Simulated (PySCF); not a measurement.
Input file:

```
{"job": {"kind": "uv", "xc": "B3LYP", "basis": "def2-SVPD", "nstates": 8, "ntriplets": 3}, "charge": 0, "multiplicity": 1}
S     -1.829516    -2.258614     1.434977
C     -0.846676    -1.449754     0.417649
C     -1.343009    -0.507429    -0.600785
Si    -0.822566     1.272328    -0.084396
C      1.061921     1.185174     0.196641
Si     1.693127    -0.608428     0.051381
O      0.467239    -1.588911     0.535317
H     -2.421622    -0.600322    -0.695320
H     -0.878080    -0.726448    -1.563492
H     -1.537794     1.630868     1.140636
H     -1.170439     2.161918    -1.195733
H      1.296780     1.571855     1.187476
H      1.585210     1.830744    -0.504789
H      2.727005    -0.982620     1.000869
H      2.014006    -0.922371    -1.342343
```

Launched as:

```sh
OMP_NUM_THREADS=1 python probes_run.py task.json out
```

Geometry: GFN2-xTB.

Level of theory: PySCF 2.14.0, B3LYP/def2-SVPD, SCF density, gas phase.

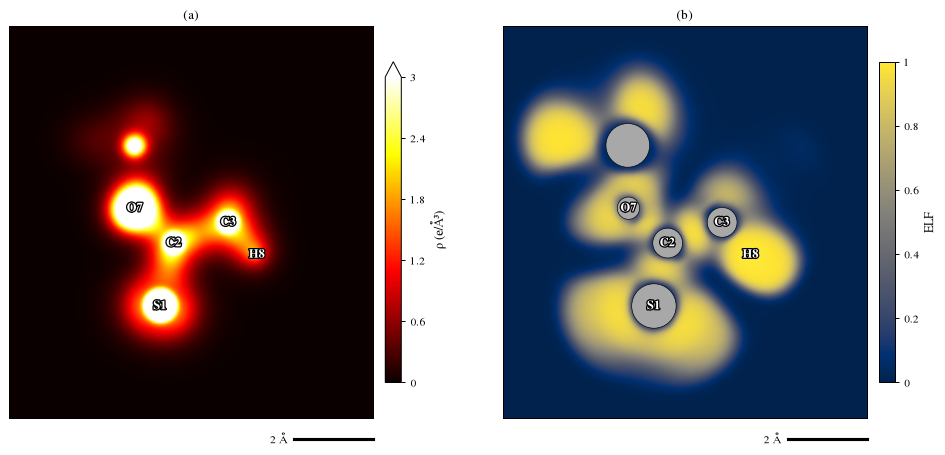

C3H8OSSi2 (SMILES S=C1C[SiH2]C[SiH2]O1). (a) total electron density; (b) ELF on the plane of atoms C3, C2 and O7. Grey discs cover the atomic cores in the ELF map.

> What does the map show?

The section cuts through S, C, O and H sites.
C–O (1.33 Å): ρ is about 2.5 e/Å³ halfway; the ELF peaks at about 0.90 between the atoms; a shared but strongly polarised pair.
C–C (1.47 Å): the density is about 1.8 e/Å³ at the midpoint; the ELF peaks at about 0.95 between the atoms (a covalent bond).
C–S (1.63 Å): ρ is about 1.7 e/Å³ halfway; the ELF peaks at about 0.90 between the atoms (localised, covalent bonding).
C–H (1.09 Å): the density is about 2 e/Å³ at the midpoint; the ELF climbs to about 1 towards the hydrogen, as it does in any bond to H: an ordinary covalent bond to hydrogen.
The ELF also peaks beside S1 and O7, away from the bonds: lone-pair regions.

Timing: the TDDFT B3LYP/def2-SVPD run behind this (15 atoms in its input) needed 86 s of wall time on one thread of Arm Neoverse N1, with a peak memory of 0.88 GiB. The host was shared, so the time is rough.
